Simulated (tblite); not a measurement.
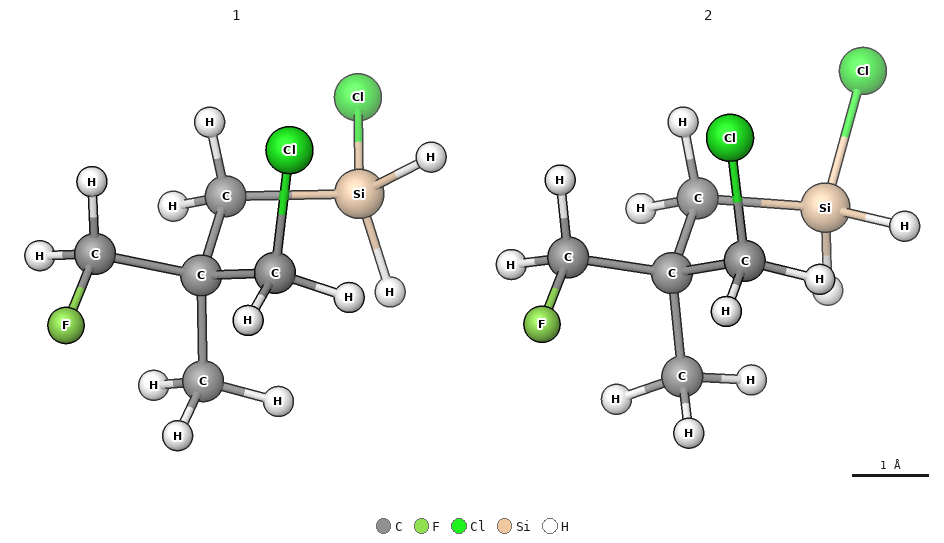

Two geometries of C5H11Cl2FSi, drawn at one scale. One is the start of a relaxation, the other its converged end. Style: ball-and-stick. Shown from a free direction.

Computed with GFN2-xTB geometry optimisation, gas phase (tblite). 

### Which geometry has the lower energy?

Structure 1 is the relaxed one. The largest move after the best rigid fit is that of an H atom, 0.92 Å. Largest moves by element: H 0.92 Å, Cl 0.82 Å, Si 0.20 Å, C 0.16 Å, F 0.08 Å. Some distances before and after: Cl–Si 2.106 → 2.017 Å, C–Si 1.840 → 1.908 Å, C–C 1.495 → 1.537 Å, C–H 1.132 → 1.094 Å. Bond angles that change, for instance: Cl–C–H 115.1° → 106.8°, C–C–Cl 107.0° → 112.4°, C–C–C 111.8° → 107.9°. Among other motions, groups turn about C–Si by about 30°, C–C by about 20°. The energy falls by 12.7 kcal/mol in 141 geometry steps. Cost: 2.5 s on 1 thread of Arm Neoverse N1 (shared host).
